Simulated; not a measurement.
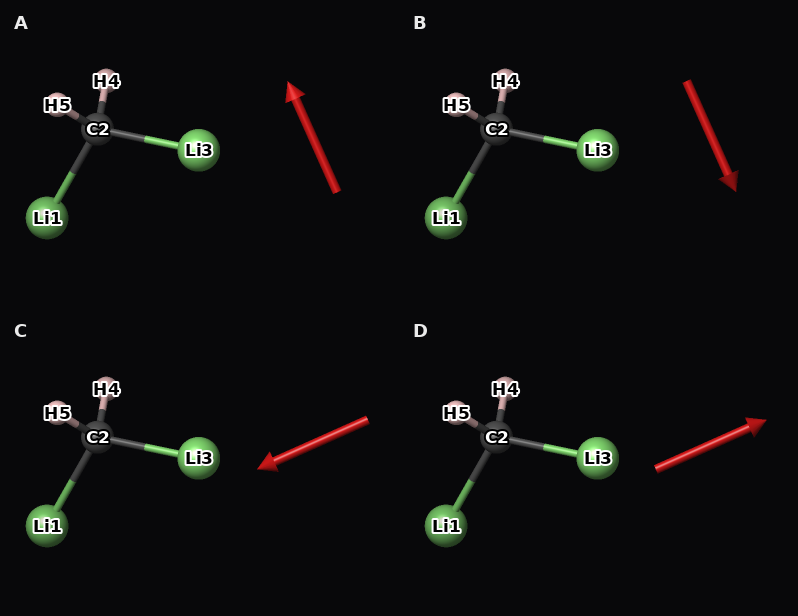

The same molecule four times, each with an arrow. Computed geometry: PBE-D4/def2-SVP optimisation. No frequency run is at hand to confirm it as a minimum. Properties computed with RKS PBE-D4/def2-SVP.

Question: Which arrow points along the dipole moment, from the negative to the positive end?

Answer: B. The dipole moment is 4.65 D; it points from the side of H4, H5 to the side of Li1, Li3 (the outermost atoms at the two ends).

Time and hardware: the run behind this (5 atoms in its input) took 4.4 s on 2 threads of AMD EPYC 9B45. The host was shared with other jobs. The program was a development build.
